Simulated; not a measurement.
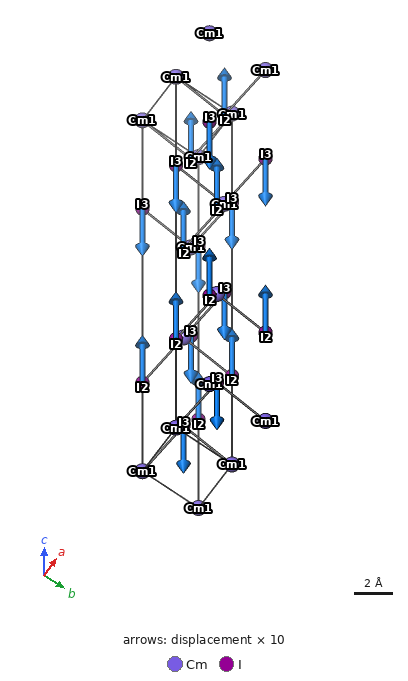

A relaxation of a crystal of CmI$_{2}$ (built on the CdCl2 type) (coarse preliminary run). The starting structure is drawn; blue arrows show the displacements (the part carried along by the change of the cell is left out), 10 times their true length.

Style: ball-and-stick. Shown: the conventional cell (3 times the calculation's cell), repeated 2 × 1 × 1 with one cell outlined, from a free direction. Lengths and directions refer to the drawn axes.

These are results of DFT PBE+U, scalar-relativistic, plane waves, PAW, not measurements. Set-up: plane-wave cutoff 420 eV; k-point mesh 6 × 6 × 6; occupations gaussian; smearing width 0.05 eV; U Cm 4.0 eV; collinear spin; cell relaxed at fixed volume; force threshold 0.04 eV/Å; at most 40 steps.

> Which element moves most?

Iodine: up to 0.30 Å, against 0.00 Å for curium.

> What happened in the run?

The largest moves relative to the cell, 0.30 Å, are those of I2 and I3. I3 goes along −c. Cm stays in place. The drawn cell changes at constant volume: a = b 4.848 → 4.199 Å (−13.4 %), c 21.984 → 29.300 Å (+33.3 %). Some distances before and after: Cm1–I2 3.321 → 3.195 Å. Bond angles that change, for instance: I2–Cm1–I2 93.7° → 82.2°, I2–Cm1–I3 86.3° → 97.8°, Cm1–I3–Cm1 93.7° → 82.2°. The space group stays R-3m (No. 166). The energy falls by 134 meV per atom in 7 accepted moves (9 points after the start). Largest force component: 0.48 eV/Å at the start, 0.01 eV/Å at the end. Pressure: −2.88 GPa at the start and −0.31 GPa at the end. The SCF was repeated twice at an unchanged geometry on a basis and grid sized afresh for the cell, which shifted the energy by 8.3 meV per atom at most. The run may lie on a higher electronic state than the lowest, so the end point isn't shown to be the ground-state structure.

The PBE+U fixed-volume relaxation behind this (3 atoms in its input) took 6.4 min on 2 threads (processor not recorded). The program was a development build.
